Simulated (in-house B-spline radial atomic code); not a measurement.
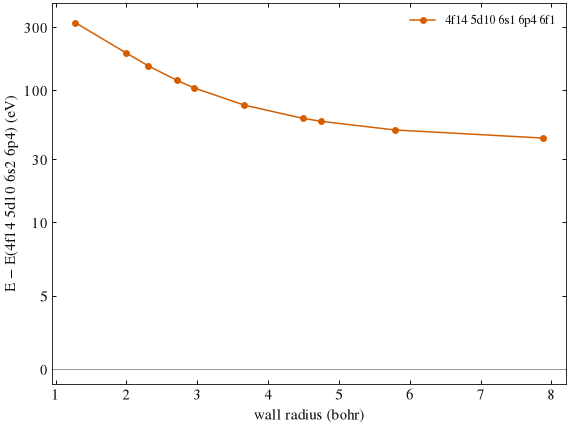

The radon ion Rn²⁺ in the configuration [Xe] 4f14 5d10 6s2 6p4 (open shells shared over both j by 2j + 1). It is put inside a hard spherical wall of varying radius. Computed with an in-house B-spline radial code: Dirac-Hartree-Fock, average of configuration, Fermi nucleus, hard spherical wall, basis-set limit. The plot shows the energy of another filling against the starting one at the same radius, on a scale that is linear within ±10 eV and logarithmic beyond.

**Which of the fillings is lower at each radius?**

Against 4f14 5d10 6s2 6p4: 4f14 5d10 6s1 6p4 6f1 lies 43.5 eV above it at 7.88 bohr and never crosses it, ending at 324.7 eV at 1.28 bohr. At the tightest wall the lowest of the fillings run is 4f14 5d10 6s2 6p4; others weren't tried.

Cost: 20 timed runs behind this needed 0.77 to 1.3 s of wall time each (median 0.95 s), on one thread (processor not recorded).
